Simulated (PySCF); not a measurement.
# Run report: RuH$_{3}$ (charge +1), frequency calculation

- system: RuH$_{3}$, charge +1
- method: RKS-based PBE0, Ru def2-TZVP with ECP28, H def2-TZVP; non-relativistic Hamiltonian with a scalar-relativistic core potential; density fitting (PySCF 2.14.0)

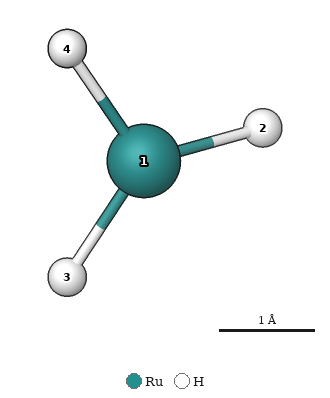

Figure 1. The input geometry (ball-and-stick view, seen at a tilt; atoms are numbered from 1 in the order of the input). Sticks mark near contacts. Bond lengths as drawn: H–Ru 1.54 Å.

Input file
```python
from pyscf import gto, scf, dft
mol = gto.M(atom='''
Ru     0.000000    -0.000000    -0.007442
H      1.509148    -0.000000     0.281923
H     -0.754581     1.306964     0.281887
H     -0.754581    -1.306964     0.281887''',
    basis={'Ru': 'def2-TZVP', 'H': 'def2-TZVP'},
    ecp={'Ru': 'def2-TZVP'},
    charge=1, spin=0)
mf = dft.RKS(mol, xc='PBE0')
mf.grids.atom_grid = (75, 302)
aux = {'Ru': 'def2-universal-JKFIT', 'H': 'def2-universal-JKFIT'}
mf = mf.density_fit(auxbasis=aux)
mf.conv_tol = 1e-09
mf.diis_space = 10
mf.max_cycle = 60
mf.verbose = 4
mf.kernel()
```

The script is an equivalent of the set-up of the self-consistent field. The run itself was carried out by a driver, which started from the orbitals of the step before it where there was one and computed the further properties.

Run on 2 threads of Arm Neoverse V2, 24 GiB of memory available, shared host.

Run as:
```bash
OMP_NUM_THREADS=2 python axn.py task.json out
```

The program's output
```
init E= -96.2433288180631
  HOMO = -0.553284665058509  LUMO = -0.415111173848928  gap/eV = 3.75989
cycle= 1 E= -96.2433288180565  delta_E= 6.65e-12  |g|= 7.4e-06  |ddm|= 6.17e-06
  HOMO = -0.553287428077824  LUMO = -0.415113297750044  gap/eV = 3.75991
Extra cycle  E= -96.2433288180117  delta_E= 4.47e-11  |g|= 1.68e-05  |ddm|= 1.24e-05
converged SCF energy = -96.2433288180117
```

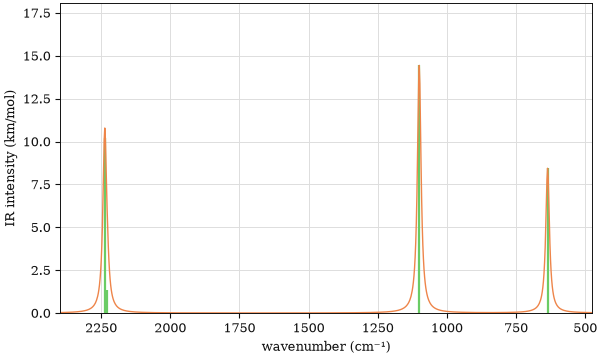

Figure 2. Harmonic infrared spectrum, unscaled: sticks (degenerate modes added up, dark ones marked on the axis) with a Lorentzian envelope of 16 cm⁻¹ full width, scaled to the tallest stick. 6 modes from 636 to 2237 cm⁻¹, none imaginary. The strongest line is at 1100 cm⁻¹ (14.4 km/mol). All modes, in cm⁻¹ (km/mol): 636 (8.4), 1100 (7.2), 1100 (7.2), 2228 (1.3), 2237 (5.1), 2237 (5.1).

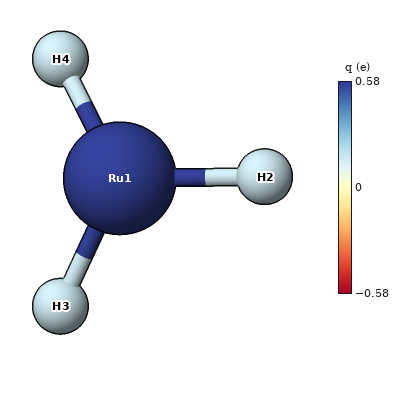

Figure 3. Mulliken charges, as the colour of each atom (ball-and-stick view, seen at an oblique angle; atoms are numbered from 1 in the order of the input). By element: Ru +0.55 and H +0.15 e.

Summary

| quantity | value |
| --- | --- |
| outcome | converged |
| total energy | −96.243329 hartree |
| HOMO | −15.06 eV |
| LUMO | −11.30 eV |
| zero-point energy | 0.021729 hartree |
| wavenumbers, lowest and highest | 636 and 2237 cm⁻¹ |
| wall time | 9.3 s (CPU time 16 s) |
| peak memory | 0.74 GiB |
